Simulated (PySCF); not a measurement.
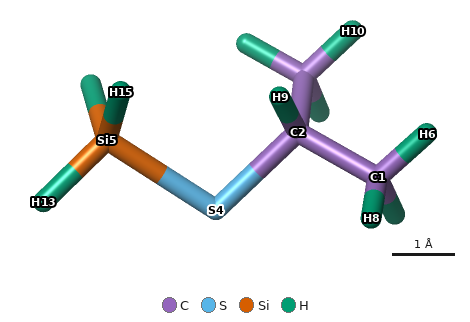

*The structure (stick view, seen at a tilt; atoms are numbered from 1 in the order of the input).*

Bond lengths as drawn: C–C 1.52 Å, C–H 1.09 Å, C–S 1.85 Å, H–Si 1.45 to 1.46 Å and S–Si 2.14 Å.

## Run report: C3H10SSi (charge +4), NMR shielding calculation

- system: C3H10SSi, charge +4
- method: GIAO SCAN/pcSseg-1 NMR shielding, non-relativistic, gas phase (PySCF 2.14.0)

The run did not end well. The geometry comes from this level: GFN2-xTB.

### Input
```
{"job": {"kind": "nmr", "xc": "SCAN", "basis": "pcSseg-1", "pop": true, "scf": {"max_cycle": 80}}, "charge": 4, "multiplicity": 1}
C     -1.869331    -0.145487    -0.873530
C     -0.570060     0.135066    -0.137676
C     -0.632029    -0.317918     1.310266
S      0.792642    -0.743859    -1.027103
Si     2.524101     0.296738    -0.334236
H     -2.688545     0.395210    -0.403188
H     -2.088606    -1.210307    -0.849673
H     -1.794181     0.165409    -1.912408
H     -0.334093     1.200982    -0.192713
H     -1.439573     0.199848     1.825770
H      0.301548    -0.105831     1.827284
H     -0.818324    -1.388650     1.356590
H      3.565750    -0.116205    -1.255161
H      2.823791    -0.080305     1.044767
H      2.222496     1.723299    -0.400903
```

The first line tells a small driver script what to run in PySCF; the rest is the geometry in Å.

Launch command:
```bash
OMP_NUM_THREADS=1 python <driver script> task.json out
```

### Output
```
final grid: 111016 points
cycle   1  E = -804.4451302902  dE =  3.554e+00  |g| = 1.236e+00  |ddm| = 3.422e+00
cycle   2  E = -794.0975037789  dE =  1.035e+01  |g| = 5.156e+00  |ddm| = 6.436e+00
cycle   3  E = -803.1160583398  dE = -9.019e+00  |g| = 1.857e+00  |ddm| = 5.010e+00
cycle   4  E = -802.6162114996  dE =  4.998e-01  |g| = 2.099e+00  |ddm| = 2.643e+00
cycle   5  E = -802.8244230227  dE = -2.082e-01  |g| = 1.814e+00  |ddm| = 2.243e+00
cycle   6  E = -805.0786751021  dE = -2.254e+00  |g| = 6.034e-01  |ddm| = 2.304e+00
cycle   7  E = -805.1257248263  dE = -4.705e-02  |g| = 5.380e-01  |ddm| = 1.626e+00
cycle   8  E = -804.9520326665  dE =  1.737e-01  |g| = 7.171e-01  |ddm| = 1.603e+00
cycle   9  E = -805.1657283840  dE = -2.137e-01  |g| = 4.641e-01  |ddm| = 1.200e+00
cycle  10  E = -805.1365998125  dE =  2.913e-02  |g| = 4.997e-01  |ddm| = 1.382e+00
[... 60 cycles left out ...]
cycle  71  E = -805.2754238184  dE =  1.895e-03  |g| = 7.978e-02  |ddm| = 7.429e-02
cycle  72  E = -805.2780610952  dE = -2.637e-03  |g| = 5.264e-02  |ddm| = 1.023e-01
cycle  73  E = -805.2764572203  dE =  1.604e-03  |g| = 6.678e-02  |ddm| = 5.480e-01
cycle  74  E = -805.2760263094  dE =  4.309e-04  |g| = 6.964e-02  |ddm| = 5.547e-02
cycle  75  E = -805.2797161166  dE = -3.690e-03  |g| = 2.527e-02  |ddm| = 2.284e-01
cycle  76  E = -805.2798349194  dE = -1.188e-04  |g| = 2.120e-02  |ddm| = 2.241e-02
cycle  77  E = -805.2799981618  dE = -1.632e-04  |g| = 1.644e-02  |ddm| = 2.596e-02
cycle  78  E = -805.2732371745  dE =  6.761e-03  |g| = 9.907e-02  |ddm| = 4.478e-01
cycle  79  E = -805.2728615943  dE =  3.756e-04  |g| = 1.017e-01  |ddm| = 1.007e-02
cycle  80  E = -805.2568080210  dE =  1.605e-02  |g| = 1.899e-01  |ddm| = 2.648e-01
SCF not converged, last energy = -805.2568080210
```

### Outcome

- outcome: not converged
- total energy: −805.256808 hartree
- HOMO: −29.99 eV
- LUMO: −29.99 eV
- hardware: 1 CPU thread, shared host
- wall time: 3.2 min
- peak memory: 0.6 GiB

### Diagnosis

Some settings of this run were drawn to be unusual or wrong. The run did not converge. At least one of its steps failed, so the values that rest on that step are not results.

Hardware used: one thread of Arm Neoverse N1. The machine was shared with other jobs.
